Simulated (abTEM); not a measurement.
# Simulated microscope pictures of LiHg along [110]

LiHg in the cubic space group Pm3̄m, with a = 3.363 Å. Multislice simulation (abTEM) with 100 keV electrons focused to a probe of 18 mrad half-angle, through 28 Å of crystal along [110], averaged over 2 snapshots of vibrating atoms. The potential is that of free atoms plus the change by bonding from a PBE density from GPAW (a 550 eV cutoff and 7 × 7 × 7 k-points). The annular bright-field detector collects from 9 to 18 mrad. Columns that are equal by symmetry are averaged.

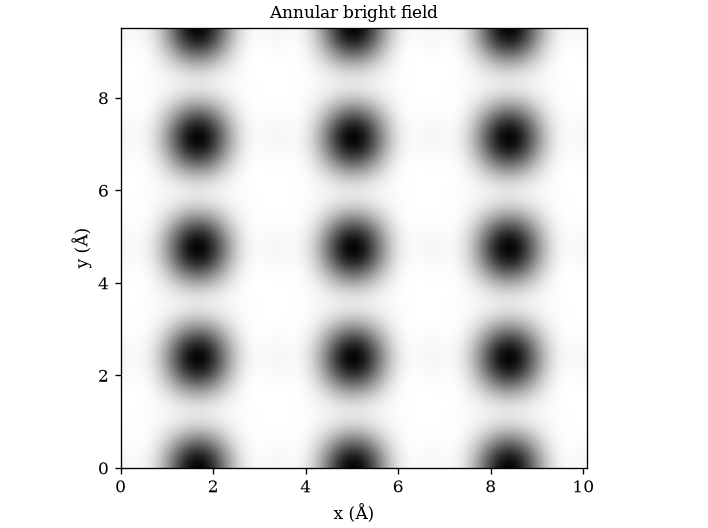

In the annular bright field atoms are dark: the Hg column lies about 67 % under the open gap. Li hardly shows in this way.

The structure is taken as given: this run doesn't tell whether it is the form that the compound takes at room conditions.

Measured cost: 10 s on 1 thread of Intel Xeon at 2.80GHz (Skylake/Cascade Lake), shared host (abTEM, STEM image, LiHg).
